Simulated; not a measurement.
# Residual resistivity of an alloy: Ru(0001) with 2 layers of random Ru-Ir, 2x2

Wanted: resistance against the alloy's length, first Ru(0001) with 2 layers of random Ru-Ir, 2x2.

Calculated with an electronic-structure code; plane-wave DFT, PBE, PAW files; ballistic transport by layer matching (Landauer), zero bias; PAW set soft_1.

## (1) Set-up

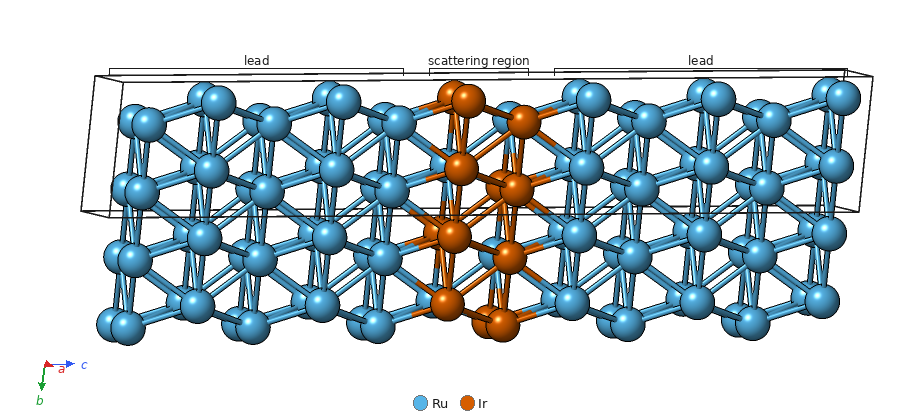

The starting structure, seen from the side, with the c axis across the page (ruthenium blue, iridium orange). 1×2×1 cells are drawn.

The cell holds 48 atoms: 42 Ru and 6 Ir. Its edges and angles: a = 5.412 Å, b = 5.412 Å, c = 25.691 Å, α = 90.0°, β = 90.0°, γ = 120.0°. It derives from Ru. Regions: lead, 40 atoms (40 Ru); scattering region, 8 atoms (6 Ir and 2 Ru). The structure is stacked along c, and the current runs across the ab planes.

## (2) With 2 alloy layers

In 2 layers a share of 0.75 of the sites is given to Ir at random. The layers about the cell's end stay perfect and serve as the lead. Energies from -0.05 to 0.05 eV in steps of 0.05 eV are too few for the program's thermal sum, so it prints no conductance; for a metal the transmission near the Fermi level serves, at a fraction of the cost.

The input, input.yaml:

```yaml
crystal:
  lattice:
    - [5.4116, 0.0, 0.0]
    - [-2.7058, 4.6865830751, 0.0]
    - [0.0, 0.0, 25.6914]
  atoms:
    - { symbol: Ru, position: [0.1666666667, 0.3333333333, 0.0416666667] }
    - { symbol: Ru, position: [0.1666666667, 0.8333333333, 0.0416666667] }
    - { symbol: Ru, position: [0.6666666667, 0.3333333333, 0.0416666667] }
    - { symbol: Ru, position: [0.6666666667, 0.8333333333, 0.0416666667] }
    - { symbol: Ru, position: [0.3333333333, 0.1666666667, 0.125] }
    - { symbol: Ru, position: [0.3333333333, 0.6666666667, 0.125] }
    - { symbol: Ru, position: [0.8333333333, 0.1666666667, 0.125] }
    - { symbol: Ru, position: [0.8333333333, 0.6666666667, 0.125] }
    - { symbol: Ru, position: [0.1666666667, 0.3333333333, 0.2083333333] }
    - { symbol: Ru, position: [0.1666666667, 0.8333333333, 0.2083333333] }
    - { symbol: Ru, position: [0.6666666667, 0.3333333333, 0.2083333333] }
    - { symbol: Ru, position: [0.6666666667, 0.8333333333, 0.2083333333] }
    - { symbol: Ru, position: [0.3333333333, 0.1666666667, 0.2916666667] }
    - { symbol: Ru, position: [0.3333333333, 0.6666666667, 0.2916666667] }
    - { symbol: Ru, position: [0.8333333333, 0.1666666667, 0.2916666667] }
    - { symbol: Ru, position: [0.8333333333, 0.6666666667, 0.2916666667] }
    - { symbol: Ru, position: [0.1666666667, 0.3333333333, 0.375] }
    - { symbol: Ru, position: [0.1666666667, 0.8333333333, 0.375] }
    - { symbol: Ru, position: [0.6666666667, 0.3333333333, 0.375] }
    - { symbol: Ru, position: [0.6666666667, 0.8333333333, 0.375] }
    - { symbol: Ir, position: [0.3333333333, 0.1666666667, 0.4583333333] }
    - { symbol: Ru, position: [0.3333333333, 0.6666666667, 0.4583333333] }
    - { symbol: Ir, position: [0.8333333333, 0.1666666667, 0.4583333333] }
    - { symbol: Ir, position: [0.8333333333, 0.6666666667, 0.4583333333] }
    - { symbol: Ru, position: [0.1666666667, 0.3333333333, 0.5416666667] }
    - { symbol: Ir, position: [0.1666666667, 0.8333333333, 0.5416666667] }
    - { symbol: Ir, position: [0.6666666667, 0.3333333333, 0.5416666667] }
    - { symbol: Ir, position: [0.6666666667, 0.8333333333, 0.5416666667] }
    - { symbol: Ru, position: [0.3333333333, 0.1666666667, 0.625] }
    - { symbol: Ru, position: [0.3333333333, 0.6666666667, 0.625] }
    - { symbol: Ru, position: [0.8333333333, 0.1666666667, 0.625] }
    - { symbol: Ru, position: [0.8333333333, 0.6666666667, 0.625] }
    - { symbol: Ru, position: [0.1666666667, 0.3333333333, 0.7083333333] }
    - { symbol: Ru, position: [0.1666666667, 0.8333333333, 0.7083333333] }
    - { symbol: Ru, position: [0.6666666667, 0.3333333333, 0.7083333333] }
    - { symbol: Ru, position: [0.6666666667, 0.8333333333, 0.7083333333] }
    - { symbol: Ru, position: [0.3333333333, 0.1666666667, 0.7916666667] }
    - { symbol: Ru, position: [0.3333333333, 0.6666666667, 0.7916666667] }
    - { symbol: Ru, position: [0.8333333333, 0.1666666667, 0.7916666667] }
    - { symbol: Ru, position: [0.8333333333, 0.6666666667, 0.7916666667] }
    - { symbol: Ru, position: [0.1666666667, 0.3333333333, 0.875] }
    - { symbol: Ru, position: [0.1666666667, 0.8333333333, 0.875] }
    - { symbol: Ru, position: [0.6666666667, 0.3333333333, 0.875] }
    - { symbol: Ru, position: [0.6666666667, 0.8333333333, 0.875] }
    - { symbol: Ru, position: [0.3333333333, 0.1666666667, 0.9583333333] }
    - { symbol: Ru, position: [0.3333333333, 0.6666666667, 0.9583333333] }
    - { symbol: Ru, position: [0.8333333333, 0.1666666667, 0.9583333333] }
    - { symbol: Ru, position: [0.8333333333, 0.6666666667, 0.9583333333] }
kpoints:
  mp_grid: { grid: [5, 5, 1] }
hamiltonian:
  xc: pbe
  pseudopotentials: { kind: paw, paw: { folder: soft_1 } }
scf:
  occupations: { method: fermi_dirac, width: 0.1 }
output:
  transmission:
    leads: [[0, 8]]
    kmesh: [10, 10]
    e_range: [-0.05, 0.05]
    de: 0.05
  write_potential: true
  write_density: true
  volumetric_format: npy
```

Command:

```sh
dft run input.yaml --threads 4 --pin off --max-ram 15360MiB --backend cpu --events-out ev --progress --plain --runs-dir out
```

Numbers of over 12 decimals in the logs are rounded to 6 here.

What it wrote:

```text
Engine: dft, x86_64-unknown-linux-gnu
Pseudopotentials: kind: paw
Pseudopotential: Ru, paw, valence charge 16, recommended cutoff 420 eV (normal), soft_1/Ru.paw
Pseudopotential: Ir, paw, valence charge 17, recommended cutoff 420 eV (normal), soft_1/Ir.paw
Functional definition: PBE
  parameter kappa = 0.804
  parameter beta = 0.066725
  exchange = pbe_x(kappa = kappa, mu = beta*pi^2/3)
  correlation = pbe_c(beta = beta)
Crystal: 48 atoms, lattice volume = 651.583 Å³
Basis set: ecut = 420 eV, 12691 PW (Γ)
Bands: 465, of which v1, the nominal top of the filled ones, is band 387 counted from 1 (386 counted from 0)
Symmetry: 4 space group operations
Space group: C2/m (ITA 12), of the structure as read, at distance tolerance 8.7e-5 Å
k-points: 9 of 25
Non-local potential: Ru, projectors of the file, l = 0: 3, l = 1: 2, l = 2: 2, l = 3: 1
Non-local potential: Ir, projectors of the file, l = 0: 3, l = 1: 2, l = 2: 2, l = 3: 1
PAW form: soft (Blöchl's): semilocal exchange-correlation on the pseudo side does not see the compensation charge
PAW one-centre angular grid: Ru, 590 points (default); XC on 64 Gauss nodes
PAW one-centre angular grid: Ir, 590 points (default); XC on 64 Gauss nodes
Initial density: superposition of atomic densities (chi_scale 0.1, normalization cell)
Initial wavefunctions: pseudopotential atomic-orbital guess
Functional: x = pbe(κ = 0.804, μ = 0.219515), c = pbe(β = 0.066725)
SCF iter   1: F=—  HF=-318556.941837 eV  |F-HF|=—  |Δ(HF+E_count)|=         —  Δρ=1.23e-1  dr2=1.12e2  ethr=3.10e-3  ⟨swp⟩=5.0  Hψ=13552  notcnv=0  defer=11
preconditioner: auto → Kerker (q_TF=auto, 2.808 Å⁻¹)  [metal: Δε(μ)=0.012 eV  Ē_g=5.553 eV  σ=0.100 eV  W_gap=0.03  n_scr=268 (ndim 8)  ℏωp=28.7 eV  f_vac=0.000  D(μ)=38.62/eV (n_scr^D=380)]
SCF iter   2: F=—  HF=-318534.484170 eV  |F-HF|=—  |Δ(HF+E_count)|=    2.25e1  Δρ=5.95e-2  dr2=2.66e1  ethr=3.10e-3  ⟨swp⟩=2.0  Hψ=7090  notcnv=0  defer=53
SCF iter   3: F=—  HF=-318528.343487 eV  |F-HF|=—  |Δ(HF+E_count)|=    6.14e0  Δρ=9.35e-3  dr2=8.34e-1  ethr=3.10e-3  ⟨swp⟩=2.0  Hψ=6429  notcnv=0  defer=53
SCF iter   4: F=—  HF=-318528.381095 eV  |F-HF|=—  |Δ(HF+E_count)|=   3.76e-2  Δρ=1.37e-3  dr2=2.06e-1  ethr=1.08e-4  ⟨swp⟩=1.0  Hψ=4815  notcnv=0  defer=53
SCF iter   5: F=—  HF=-318528.379721 eV  |F-HF|=—  |Δ(HF+E_count)|=   1.37e-3  Δρ=3.58e-4  dr2=3.15e-2  ethr=2.66e-5  ⟨swp⟩=1.0  Hψ=4120  notcnv=0  defer=53
SCF iter   6: F=—  HF=-318528.379482 eV  |F-HF|=—  |Δ(HF+E_count)|=   2.39e-4  Δρ=1.45e-4  dr2=3.77e-3  ethr=4.07e-6  ⟨swp⟩=1.0  Hψ=4120  notcnv=0  defer=53
SCF iter   7: F=—  HF=-318528.379453 eV  |F-HF|=—  |Δ(HF+E_count)|=   2.90e-5  Δρ=5.03e-5  dr2=1.98e-5  ethr=4.87e-7  ⟨swp⟩=1.0  Hψ=4120  notcnv=0  defer=53
SCF iter   8: F=—  HF=-318528.380535 eV  |F-HF|=—  |Δ(HF+E_count)|=   1.08e-3  Δρ=1.13e-5  dr2=1.21e-5  ethr=2.56e-9  ⟨swp⟩=2.1  Hψ=4938  notcnv=0  defer=53
SCF iter   9: F=—  HF=-318528.380535 eV  |F-HF|=—  |Δ(HF+E_count)|=   4.42e-8  Δρ=4.12e-6  dr2=1.14e-6  ethr=1.57e-9  ⟨swp⟩=1.0  Hψ=4120  notcnv=0  defer=53
SCF iter  10: F=-318528.380535 eV  HF=-318528.380535 eV  |F-HF|=3.30e-8  |Δ(HF+E_count)|=   1.40e-8  Δρ=8.18e-7  dr2=3.47e-8  ethr=1.29e-11  ⟨swp⟩=6.4  Hψ=9622  notcnv=0
SCF 1 converged in 10 iterations: F = -318528.380535 eV  dr2 = 3.47e-8
  greatest PAW one-centre occupation: 1.000 electrons in one spin orbital (limit 2), on the Ir atom at site 27 (counted from 0), in its partial waves of l = 0
transmission: 152 of 1488 steps passed
transmission: 299 of 1488 steps passed
[...]
transmission: 1488 of 1488 steps passed
SCF converged after 10 iterations
Free energy (F): -318528.380535 eV
Harris-Foulkes:  -318528.380535 eV  (|F-HF|=3.30e-8)
Internal energy: -318526.988517 eV  (E = F + TS)
E sigma→0 (E₀):  -318527.684526 eV
Entropy (-TS):   -1.392018 eV (-29.000 meV/atom)
Fermi energy:    23.833187 eV
--- Per-component energies (eV) ---
  E_band       = -2756.958030
  E_kinetic    = 22590.999105
  E_local      = -60024.716378  (includes V_loc(G=0)·N_el)
  E_nonlocal   = 18463.961104
  E_hartree    = 20248.280291
  E_xc         = -8534.418168
  E_vxc        = -10587.134439  (∫ρ·V_xc dr)
  E_paw        = -202654.678064  (= ΣΔE_a)
  E_vpaw       = -13696.661546  (= ΣTr[D̂ρ^β])
  E_aug_tail   = 0.028288  (compensation charges beyond the density's cutoff)
  E_ewald      = -108616.444695
  E_smearing   = -1.392018  (= −TS)
  E_closure    = -0.000000  (closes the sum)
  Σ components = -318528.380535   (vs F -318528.380535, Δ=0.00e0)
--- Band table (eV; the first three rows and the last of 9) ---
  k-point 0: bands = [... 383 lower, 24.6402, 24.7694, 24.7808, 24.7841, 24.8063, 24.8604, 24.8994, 24.9001, ... 74 higher]
  k-point 1: bands = [... 383 lower, 24.1790, 24.2156, 24.2368, 24.3276, 24.3452, 24.4761, 24.4911, 24.5407, ... 74 higher]
  k-point 2: bands = [... 383 lower, 23.3875, 23.5405, 23.5444, 23.6203, 23.6599, 23.7396, 23.7949, 23.8125, ... 74 higher]
  k-point 8: bands = [... 383 lower, 23.5961, 23.6312, 23.6922, 23.7015, 23.8174, 23.8215, 23.9136, 23.9137, ... 74 higher]
--- Transmission ---
  basis      : 223 plane waves across, 48 finite elements along
  points     : 31, standing for a mesh of 10 x 10
  energies   : 3 from -0.050000 to 0.050000 eV about the Fermi level, 0.050000 eV apart; the leads are filled to 0.000000 eV, and channels, transmission and decay are at 0.000000 eV
  crystal 0  : Ru8, at the sites [0, 8], period 4.2819 Å, over 21.41 Å; its Hamiltonian steps by up to 11.8 meV
    offset         : up to 0.0000 Å between an atom of the period and one for which it stands
    channels       : 5.280000e0 a spin
    conductance    : none, the energies end too early or step too widely for 300 K: set another output.transmission.e_range or a lower de, or, where they end at an eighth of basis.ecutwfc, a higher one
  junction   : crystal 0 to crystal 0, 0.70 to 22.11 Å
    transmission   : 4.297072e0 a spin
    conductance    : none, the energies end too early or step too widely for 300 K: set another output.transmission.e_range or a lower de, or, where they end at an eighth of basis.ecutwfc, a higher one
```

Elapsed: 3.4 min, on 4 threads of Intel Xeon Platinum 8259CL at 2.50GHz (Skylake/Cascade Lake), shared host; peak memory 5.9 GiB.

The column dr2 measures how far the density is from self-consistency, as an energy; F and HF (Harris–Foulkes) agree once it is small.

This step gave:

* free energy: -318528.3805 eV
* energy at zero smearing: -318527.6845 eV
* Fermi energy: 23.83 eV
* cell area: 25.36 Å²
* transmission per spin nearest the Fermi level: 4.297
* open channels per spin nearest the Fermi level: 5.28
* step of the lead's potential: 11.8 meV

Per spin. Table of transmission, zone mean by energy, zero at the Fermi level:

```
energy (eV)  transmission, zone mean
    -0.0500                     4.37
     0.0000                     4.30
     0.0500                     4.51
```

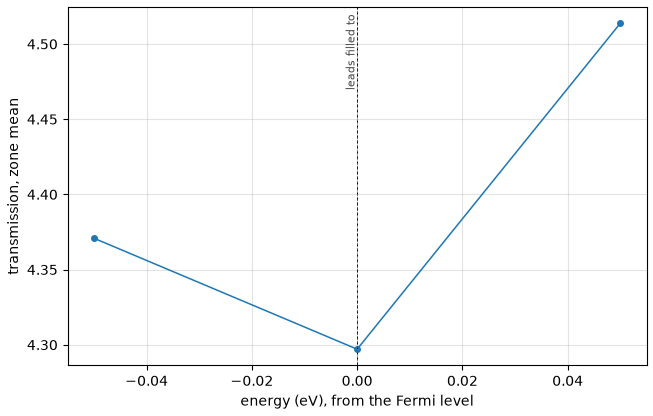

Transmission, zone mean, plotted against energy.

Per spin. Table of open channels, zone mean, lead by energy, zero at the Fermi level:

```csv
energy (eV),"open channels, zone mean, lead"
-0.0500,5.16
0.0000,5.28
0.0500,5.88
```

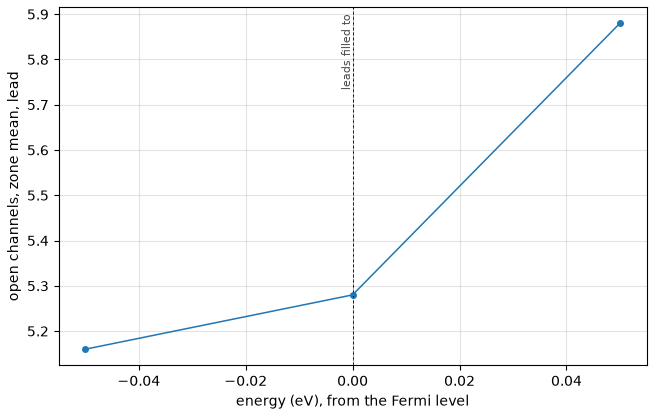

Open channels, zone mean, lead, plotted against energy.

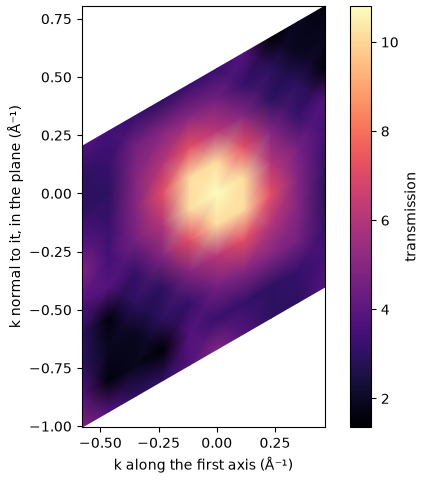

Transmission over k1 and k2. At 0.0000 eV from the Fermi level.

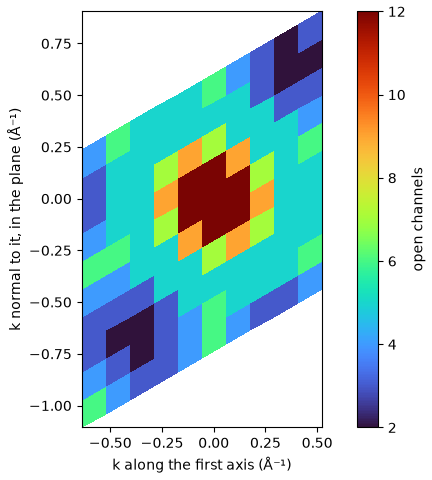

Open channels over k1 and k2. At 0.0000 eV from the Fermi level.

Over the solved energies the transmission per spin lies between 4.30 and 4.51, out of 5.44 channels of the lead on average (up to 5.88).

(Part 1 of 2 ends here.)

[Logs are printed without paths, hosts, clocks, repeated set-up lines and the standing remarks that a program may print on its own settings, such as how far it seeks lower states.]

[Hosts, paths, dates, database ids (printed as entryN), source tags and the programs' standing remarks are cut or masked in the printed files.]
